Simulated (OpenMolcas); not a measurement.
## SiNH4O2: single-point calculation (part 1 of 2)

System: SiNH4O2, multiplicity 2, SMILES N[Si](O)O.
Method: NEVPT2/cc-pVDZ (OpenMolcas 26.06).

A bond length was changed on purpose from its optimised value.

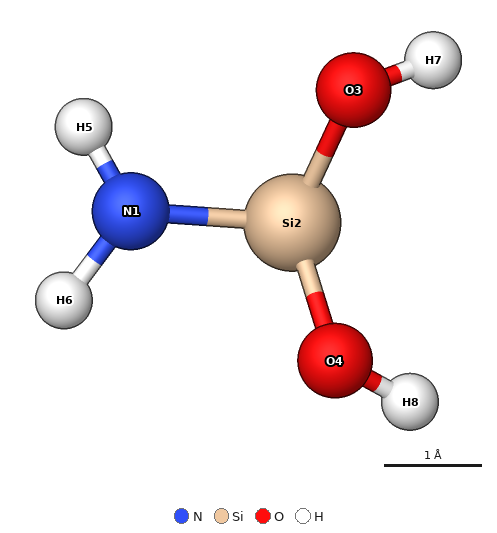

**Figure 1.** The structure as given in the input (ball-and-stick view, seen on its broad side; atoms are numbered from 1 in the order of the input). Bond lengths as drawn: H–N 1.01 to 1.16 Å, H–O 0.96 Å, N–Si 1.70 Å and O–Si 1.65 Å.

### Input
```
>>> EXPORT MOLCAS_PRINT=2

&GATEWAY
  BasLib
  $CurrDir
  Coord
  8
  bohr
  N     -0.66177075     2.33749106     0.24966873
  Si     0.46072657    -0.51712922    -0.70520988
  O      3.38148727    -0.60159998     0.38818565
  O     -1.52821018    -2.57900940     0.53048203
  H      0.41386136     3.90029457     0.12834831
  H     -2.80359768     2.77298412     0.20881474
  H      4.53289739    -1.65927969    -0.52549693
  H     -1.66597121    -4.15938736    -0.34276041
  Basis
  cc-pVDZ
  Group
  NoSym

&SEWARD

&RASSCF
  FileOrb
  $CurrDir/step2.RasOrb
  Spin
  2
  Nactel
  7 0 0
  Inactive
  17
  Ras2
  7
  OrbListing
  Nothing

&CASPT2
  SC-NEVPT2
  Frozen
  8
```

Command:
```bash
export MOLCAS_MEM=1860
pymolcas step5.input > step5.log
```

### What the program printed
```
--- Start Module: gateway ---

                                              &GATEWAY

                       available to each process: 1.9 GB of memory, 1 thread

 Basis Set     1 Label: N.CC-PVDZ
 Basis set is read from library:.
 basistype.tbl is not found

 Basis Set     2 Label: SI.CC-PVDZ
 Basis set is read from library:.
 basistype.tbl is not found

 Basis Set     3 Label: O.CC-PVDZ
 Basis set is read from library:.
 basistype.tbl is not found

 Basis Set     4 Label: H.CC-PVDZ
 Basis set is read from library:.
 basistype.tbl is not found

++    Symmetry information:
      ---------------------

                    Character Table for C1

                             E
                    a        1  x, y, xy, Rz, z, xz, Ry, yz, Rx, I
--

++    Basis set information:
      ----------------------

      Basis set label: N.CC-PVDZ.........

      Electronic valence basis set:
      ------------------
      Associated Effective Charge   7.000000 au
      Associated Actual Charge      7.000000 au
      Nuclear Model: Point charge

      Shell  nPrim  nBasis  Cartesian Spherical Contaminant
         s       9       3        X
         p       4       2        X
         d       1       1                 X

      Basis set label: SI.CC-PVDZ.........

      Electronic valence basis set:
      ------------------
      Associated Effective Charge  14.000000 au
      Associated Actual Charge     14.000000 au
      Nuclear Model: Point charge

      Shell  nPrim  nBasis  Cartesian Spherical Contaminant
         s      12       4        X
         p       8       3        X
         d       1       1                 X

      Basis set label: O.CC-PVDZ.........

      Electronic valence basis set:
      ------------------
      Associated Effective Charge   8.000000 au
      Associated Actual Charge      8.000000 au
      Nuclear Model: Point charge

      Shell  nPrim  nBasis  Cartesian Spherical Contaminant
         s       9       3        X
         p       4       2        X
         d       1       1                 X

      Basis set label: H.CC-PVDZ.........

      Electronic valence basis set:
      ------------------
      Associated Effective Charge   1.000000 au
      Associated Actual Charge      1.000000 au
      Nuclear Model: Point charge

      Shell  nPrim  nBasis  Cartesian Spherical Contaminant
         s       4       2        X
         p       1       1        X
--

++    Molecular structure info:
      -------------------------

                    ************************************************
                    **** Cartesian Coordinates / bohr, angstrom ****
                    ************************************************

     Center  Label                x              y              z                     x              y              z
        1      N1              -0.661771       2.337491       0.249669             -0.350194       1.236947       0.132119
        2      SI2              0.460727      -0.517129      -0.705210              0.243806      -0.273653      -0.373181
        3      O3               3.381487      -0.601600       0.388186              1.789406      -0.318353       0.205419
        4      O4              -1.528210      -2.579009       0.530482             -0.808694      -1.364753       0.280719
        5      H5               0.413861       3.900295       0.128348              0.219006       2.063947       0.067919
        6      H6              -2.803598       2.772984       0.208815             -1.483600       1.467400       0.110500
        7      H7               4.532897      -1.659280      -0.525497              2.398706      -0.878053      -0.278081
        8      H8              -1.665971      -4.159387      -0.342760             -0.881594      -2.201053      -0.181381

                    ***************************************
                    *    InterNuclear Distances / bohr    *
                    ***************************************

               1 N1            2 SI2           3 O3            4 O4            5 H5            6 H6
    1 N1       0.000000
    2 SI2      3.212577        0.000000
    3 O3       5.000538        3.119855        0.000000
    4 O4       5.000155        3.119961        5.294858        0.000000
    5 H5       1.901068        4.495625        5.398275        6.776041        0.000000
    6 H6       2.186034        4.723992        7.048068        5.511254        3.410183        0.000000
    7 H7       6.599972        4.233129        1.810869        6.220773        6.950024        8.602810
    8 H8       6.600668        4.233233        6.218438        1.810835        8.337033        7.046716

               7 H7            8 H8
    7 H7       0.000000
    8 H8       6.686546        0.000000

                    *******************************************
                    *    InterNuclear Distances / angstrom    *
                    *******************************************

               1 N1            2 SI2           3 O3            4 O4            5 H5            6 H6
    1 N1       0.000000
    2 SI2      1.700022        0.000000
    3 O3       2.646171        1.650956        0.000000
    4 O4       2.645968        1.651012        2.801918        0.000000
    5 H5       1.006002        2.378983        2.856644        3.585727        0.000000
    6 H6       1.156800        2.499829        3.729677        2.916430        1.804591        0.000000
    7 H7       3.492555        2.240075        0.958271        3.291891        3.677794        4.552411
    8 H8       3.492923        2.240130        3.290656        0.958253        4.411768        3.728961

               7 H7            8 H8
    7 H7       0.000000
    8 H8       3.538368        0.000000

                    **************************************
                    *    Valence Bond Angles / degree    *
                    **************************************
                          Atom centers                 Phi
                      5 H5       1 N1       6 H6       112.92
--

            Nuclear Potential Energy            176.10742173 au

--- Stop Module: gateway /rc=_RC_ALL_IS_WELL_ ---

--- Start Module: seward ---

                                              &SEWARD

                       available to each process: 1.9 GB of memory, 1 thread

               SEWARD will generate:
                  Multipole Moment integrals up to order  2
                  Kinetic Energy integrals
                  Nuclear Attraction integrals (point charge)
                  One-Electron Hamiltonian integrals
                  Velocity integrals
                  Orbital angular momentum around (  0.4326  -0.4070  -0.0266 )
                  Velocity quadrupole around (  0.4326  -0.4070  -0.0266 )
                  Two-Electron Repulsion integrals

                   Integrals are discarded if absolute value <: 1.00E-14
                   Integral cutoff threshold is set to       <: 1.00E-16

            Nuclear Potential Energy            176.10742173 au

      Basis set specifications :
      Symmetry species         a
      Basis functions           80

--- Stop Module: seward /rc=_RC_ALL_IS_WELL_ ---
--- Module seward spent 2 seconds ---

--- Start Module: rasscf ---

                                              &RASSCF

                       available to each process: 1.9 GB of memory, 1 thread

      Header of the ONEINT file:
      --------------------------

      OrdInt status: non-squared

      Cartesian coordinates in angstrom:
      -----------------------------------------------------
      No.  Label        X            Y            Z
      -----------------------------------------------------
       1   N1        -0.35019400   1.23694700   0.13211900
       2   SI2        0.24380600  -0.27365300  -0.37318100
       3   O3         1.78940600  -0.31835300   0.20541900
       4   O4        -0.80869400  -1.36475300   0.28071900
       5   H5         0.21900600   2.06394700   0.06791900
       6   H6        -1.48360000   1.46740000   0.11050000
       7   H7         2.39870600  -0.87805300  -0.27808100
       8   H8        -0.88159400  -2.20105300  -0.18138100
      -----------------------------------------------------
      Nuclear repulsion energy =  176.10742173

++    Wave function specifications:
      -----------------------------

      Number of closed shell electrons          34
      Number of electrons in active shells       7
      Max number of holes in RAS1 space          0
      Max nr of electrons in RAS3 space          0
      Number of inactive orbitals               17
      Number of active orbitals                  7
      Number of secondary orbitals              56
      Spin quantum number                      0.5
      State symmetry                             1
--

++    Orbital specifications:
      -----------------------

      Symmetry species                           1
                                                 a
      Frozen orbitals                            0
      Inactive orbitals                         17
      Active orbitals                            7
      RAS1 orbitals                              0
      RAS2 orbitals                              7
      RAS3 orbitals                              0
      Secondary orbitals                        56
      Deleted orbitals                           0
      Number of basis functions                 80
--

++    CI expansion specifications:
      ----------------------------

      Number of CSFs                           784
      Number of determinants                  1225
      Number of root(s) required                 1
      Root chosen for geometry opt.              1
      CI root used                               1

      highest root included in the CI            1
      max. size of the explicit Hamiltonian    200
--

++    Optimization specifications:
      ----------------------------

      RASSCF algorithm: Conventional
      Maximum number of macro iterations       200
      Maximum number of SX iterations          100
      Threshold for RASSCF energy            1.000E-08
      Threshold for max MO rotation          1.000E-01
      Threshold for max BLB element          1.000E-04
      Level shift parameter                  5.000E-01
      Make Quasi-Newton update
--

      The MO-coefficients are taken from the file:
      step2.RasOrb
      Title: RASSCF average (pseudo-natural) orbitals

      Total molecular charge    0.00
```

Time and hardware: the OpenMolcas run behind this (8 atoms in its input) needed 9.6 s on one thread of Intel Xeon Platinum 8259CL (Skylake/Cascade Lake). The host was shared with other jobs, which can slow a run.
